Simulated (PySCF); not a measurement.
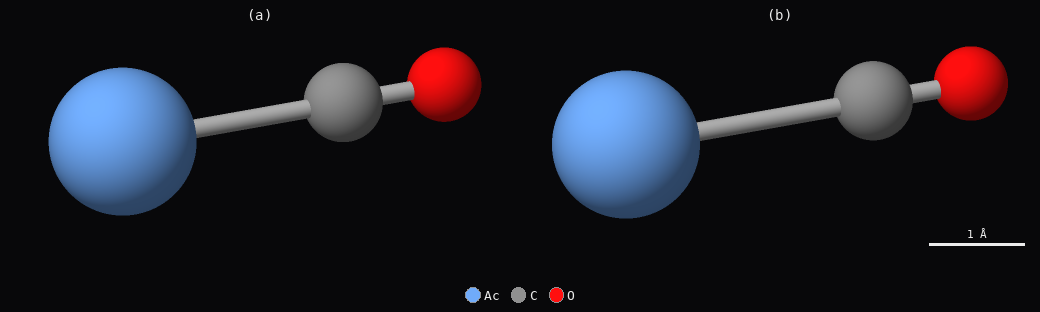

The structure of AcCO (charge +3) before (left) and after (right) a relaxation, at one scale.

The picture is a ball-and-stick view, seen from a free direction.

Computed with RKS PBE0, Ac Stuttgart RSC 1997 with ECP60, C def2-SVP, O def2-SVP; non-relativistic Hamiltonian with scalar-relativistic core potentials; density fitting in PySCF 2.14.0.

Input file:
```
mol = gto.M(atom='''
Ac     0.00000     0.00000    -0.34784
C      0.00000     0.00000     2.16376
O      0.00000     0.00000     3.31376''',
    basis={'Ac': 'Stuttgart RSC 1997', 'C': 'def2-SVP', 'O': 'def2-SVP'},
    ecp={'Ac': 'Stuttgart RSC 1997'},
    charge=3, spin=0)
mf = dft.RKS(mol, xc='PBE0')
mf.grids.atom_grid = (50, 194)  # f atoms: at least (60, 302), unpruned
mf = mf.density_fit()  # Ac AutoAux, C def2-universal-JKFIT, O def2-universal-JKFIT
mf.conv_tol = 1e-08; mf.max_cycle = 55
mf.kernel(dm0)
# quasi-Newton relaxation in Cartesian coordinates to a largest gradient under 0.00045 Eh/bohr, steps kept in the point group
```

Launched with:
```bash
OMP_NUM_THREADS=2 python run.py
```

Q: Summarise the run.

A: The atom that moves furthest after the best rigid fit is Ac1 (0.19 Å). By element the largest moves are Ac 0.19 Å, C 0.11 Å, O 0.08 Å. Near-neighbour distances that change, for instance: Ac1–C2 2.512 → 2.815 Å, C2–O3 1.150 → 1.112 Å. The energy falls by 40.1 kJ/mol in 6 geometry steps. The largest force component goes from 7.3 to 0.0009 eV/Å. Cost: 28 s on 2 threads of Arm Neoverse V2, with other jobs on the host, peak memory 0.65 GiB.
